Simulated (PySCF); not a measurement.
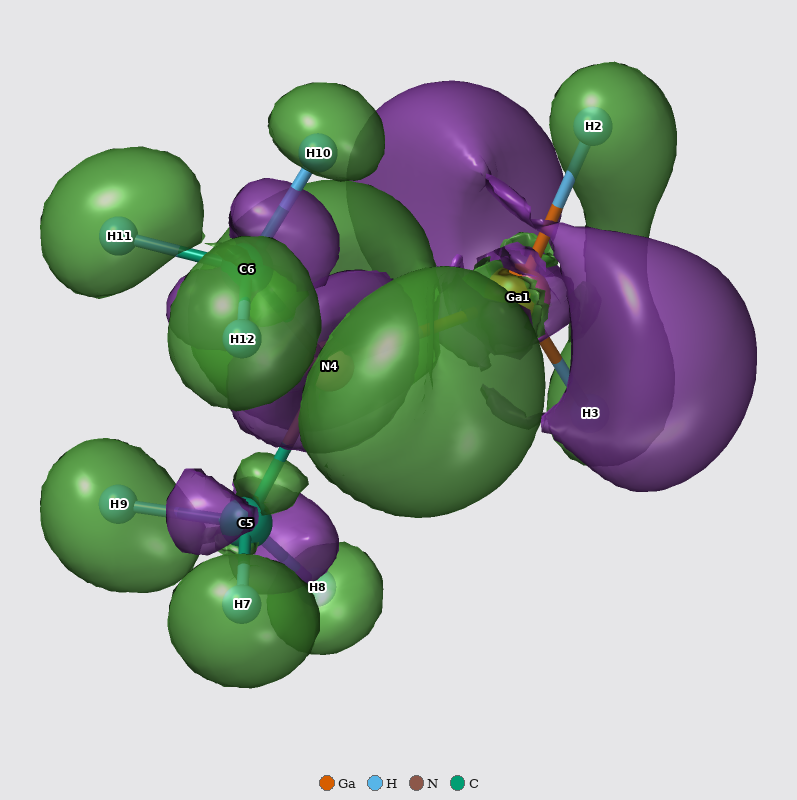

Figure. GaH2(NMe2) (C₂H₈GaN). Dual descriptor f⁺ − f⁻ at ±0.015 e/Å³ (purple positive, green negative).

Level of theory: PBE0/6-311G** (PySCF), at a geometry from GFN2-xTB. No frequency check shows the geometry to be a minimum. GFN2-xTB bond lengths at metals and heavier atoms can be off by up to 0.1 Å and shapes distorted, which carries into these values.

Cartesian coordinates (Å):

```
Ga1      1.0268   -0.0003   -0.0000
H2       1.7397    1.3774    0.0137
H3       1.7370   -1.3808   -0.0130
N4      -0.7950    0.0013    0.0019
C5      -1.5870   -1.2135    0.0004
C6      -1.5846    1.2167   -0.0018
H7      -2.2280   -1.2729    0.8887
H8      -0.9062   -2.0717    0.0037
H9      -2.2205   -1.2873   -0.8883
H10     -0.9021    2.0736   -0.0048
H11     -2.2248    1.2774   -0.8906
H12     -2.2323    1.2663    0.8864
```

Which atoms come out as electrophilic, and which as nucleophilic?

Answer. Electrophilic (positive): Ga1 (+0.42). Nucleophilic (negative): N4 (−0.20). f⁻ (Hirshfeld-condensed) is largest on N4 (0.23) and Ga1 (0.20); the vertical ionisation energy is 8.18 eV (the stability of the cation's solution wasn't checked). f⁺ (Hirshfeld-condensed) is largest on Ga1 (0.61); the vertical electron affinity is −0.59 eV (the stability of the anion's solution wasn't checked; negative, but this basis has no diffuse functions, so it doesn't show that the anion is unbound).

Cost: the PySCF run behind this (12 atoms in its input) needed 1.7 min of wall time on one thread of Arm Neoverse V1. The host was shared, so the time is rough.
